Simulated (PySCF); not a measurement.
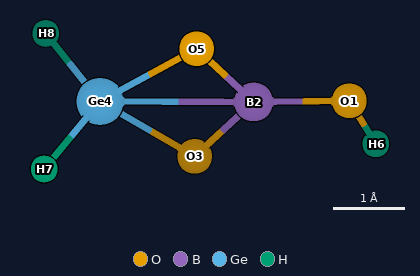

*The input geometry (ball-and-stick view, seen at a tilt; atoms are numbered from 1 in the order of the input). Sticks mark near contacts.*

# GeBH3O3: geometry relaxation

- system: GeBH3O3
- method: PBE0-D3(BJ)/def2-SVP geometry optimisation, gas phase (PySCF 2.14.0)

## Input
```
{"job": {"xc": "PBE0", "basis": "def2-SVP", "d3": "d3bj", "grid": 2, "kind": "geom", "shake": 0.01}, "charge": 0, "multiplicity": 1}
O      2.009407    -0.656684    -0.593138
B      0.752333    -0.312707    -0.219690
O      0.188575     0.983700    -0.224017
Ge    -1.256609     0.228758     0.410124
O     -0.205173    -1.201679     0.232980
H      2.519822     0.112375    -0.891623
H     -2.404679     0.229123    -0.583413
H     -1.557599     0.588561     1.840877
```

The first line tells a small driver script what to run in PySCF; the rest is the geometry in Å.

Machine: 1 CPU thread, shared host.

Run as:
```bash
OMP_NUM_THREADS=1 python <driver script> task.json out
```

## Output
```
step   0  E = -2328.50515310  max force = 0.034191
step   1  E = -2328.50783233  max force = 0.015380
step   2  E = -2328.50853462  max force = 0.007359
step   3  E = -2328.50863447  max force = 0.001568
step   4  E = -2328.50864093  max force = 0.000803
step   5  E = -2328.50864451  max force = 0.000237
optimisation converged
```

## Trajectory as extended XYZ (Å, eV, eV/Å), 6 frames, from step=0 to step=5
```
8
Properties=species:S:1:pos:R:3:forces:R:3 step=0 energy=-63361.85257
O     2.0094   -0.6567   -0.5931   -0.1380   0.4731  -0.0367
B     0.7523   -0.3127   -0.2197    0.4521   0.1272  -0.2530
O     0.1886    0.9837   -0.2240    1.7079   0.4237  -0.5819
Ge   -1.2566    0.2288    0.4101   -1.7582  -0.1561   0.3056
O    -0.2052   -1.2017    0.2330    0.4525  -0.7355   0.0473
H     2.5198    0.1124   -0.8916   -0.2377  -0.2861   0.1345
H    -2.4047    0.2291   -0.5834   -0.2938   0.0344  -0.0647
H    -1.5576    0.5886    1.8409   -0.1848   0.1194   0.4489
8
Properties=species:S:1:pos:R:3:forces:R:3 step=1 energy=-63361.92548
O     2.0427   -0.6411   -0.6368   -0.0037  -0.1175   0.0078
B     0.7968   -0.3033   -0.2477   -0.1803  -0.1098   0.1214
O     0.2693    0.9837   -0.2538   -0.6207  -0.0019   0.1983
Ge   -1.2828    0.2170    0.4082    0.7909  -0.0231  -0.2177
O    -0.1507   -1.2110    0.2292   -0.2543   0.2591   0.0272
H     2.5334    0.1309   -0.9306    0.0517   0.0777  -0.0290
H    -2.4698    0.2406   -0.5759    0.1545  -0.0180   0.1080
H    -1.6118    0.6087    1.8658    0.0618  -0.0665  -0.2161
8
Properties=species:S:1:pos:R:3:forces:R:3 step=2 energy=-63361.94459
O     2.0350   -0.6425   -0.6333   -0.0163   0.0417  -0.0053
B     0.7894   -0.2985   -0.2446   -0.0501  -0.0984   0.0467
O     0.2534    0.9902   -0.2500   -0.2226  -0.0429   0.0787
Ge   -1.2735    0.2165    0.4057    0.3784   0.0281  -0.1295
O    -0.1570   -1.2064    0.2299   -0.0786   0.0873   0.0080
H     2.5304    0.1282   -0.9285    0.0064  -0.0003  -0.0011
H    -2.4510    0.2360   -0.5711   -0.0181  -0.0128  -0.0215
H    -1.5995    0.6020    1.8503    0.0008  -0.0026   0.0240
8
Properties=species:S:1:pos:R:3:forces:R:3 step=3 energy=-63361.94730
O     2.0325   -0.6398   -0.6324   -0.0114   0.0101   0.0019
B     0.7859   -0.3027   -0.2420    0.0231  -0.0410  -0.0019
O     0.2491    0.9876   -0.2487   -0.0360   0.0049   0.0127
Ge   -1.2664    0.2173    0.4032   -0.0017   0.0806  -0.0215
O    -0.1629   -1.2070    0.2318    0.0550  -0.0361  -0.0120
H     2.5253    0.1332   -0.9269   -0.0107  -0.0091   0.0060
H    -2.4443    0.2346   -0.5751   -0.0111  -0.0079  -0.0018
H    -1.5921    0.6021    1.8486   -0.0071  -0.0015   0.0166
8
Properties=species:S:1:pos:R:3:forces:R:3 step=4 energy=-63361.94748
O     2.0326   -0.6402   -0.6320   -0.0016   0.0126  -0.0017
B     0.7865   -0.3025   -0.2421   -0.0036  -0.0399   0.0073
O     0.2483    0.9880   -0.2488   -0.0041   0.0058   0.0007
Ge   -1.2661    0.2186    0.4025   -0.0125   0.0413  -0.0041
O    -0.1614   -1.2071    0.2315    0.0242  -0.0110  -0.0053
H     2.5250    0.1328   -0.9262    0.0028   0.0006  -0.0004
H    -2.4451    0.2336   -0.5754   -0.0025  -0.0058   0.0031
H    -1.5927    0.6023    1.8490   -0.0028  -0.0036   0.0005
8
Properties=species:S:1:pos:R:3:forces:R:3 step=5 energy=-63361.94758
O     2.0333   -0.6396   -0.6315    0.0057  -0.0024  -0.0016
B     0.7868   -0.3043   -0.2417   -0.0122  -0.0121   0.0062
O     0.2488    0.9871   -0.2494    0.0007   0.0051  -0.0019
Ge   -1.2659    0.2203    0.4015   -0.0038   0.0046   0.0034
O    -0.1611   -1.2079    0.2320    0.0059   0.0076  -0.0023
H     2.5246    0.1342   -0.9255    0.0018   0.0023  -0.0006
H    -2.4458    0.2327   -0.5755    0.0014  -0.0030   0.0018
H    -1.5936    0.6029    1.8484    0.0004  -0.0020  -0.0051
```

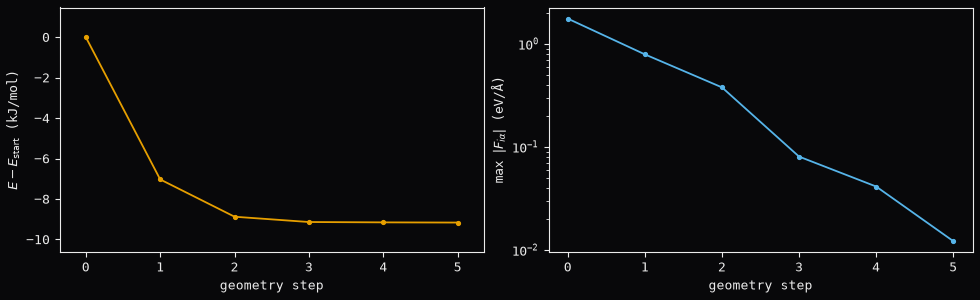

*Progress of the relaxation, step by step (steps are counted from 0).*

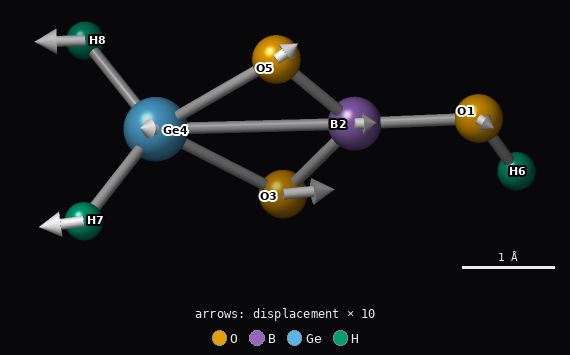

*The starting structure with the displacements as white arrows, magnified 10 times (ball-and-stick view, seen at a tilt). The two geometries are laid on each other by the best rigid fit.*

Over 5 geometry steps the energy falls by 9.17 kJ/mol. The largest force component goes from 1.8 to 0.012 eV/Å. O3 moves most after the best rigid fit: 0.058 Å. Largest moves by element: O 0.058 Å, H 0.056 Å, B 0.024 Å, Ge 0.022 Å. Among the contacts that change: O3–Ge4 1.749 → 1.818 Å, B2–Ge4 2.174 → 2.214 Å, Ge4–O5 1.784 → 1.814 Å, Ge4–H8 1.506 → 1.532 Å. Among the angles that change: H7–Ge4–H8 118.1° → 115.8°, O5–Ge4–H7 112.4° → 114.6°. (Atoms are counted from 1 in the order of the input.)

## Summary

```csv
quantity,value
outcome,converged
total energy,−2328.508645 hartree
dipole moment,2.73 D
point group,Cs
wall time,29 s
peak memory,0.52 GiB
```

Hardware: one thread of Arm Neoverse V1. The machine was shared with other jobs.
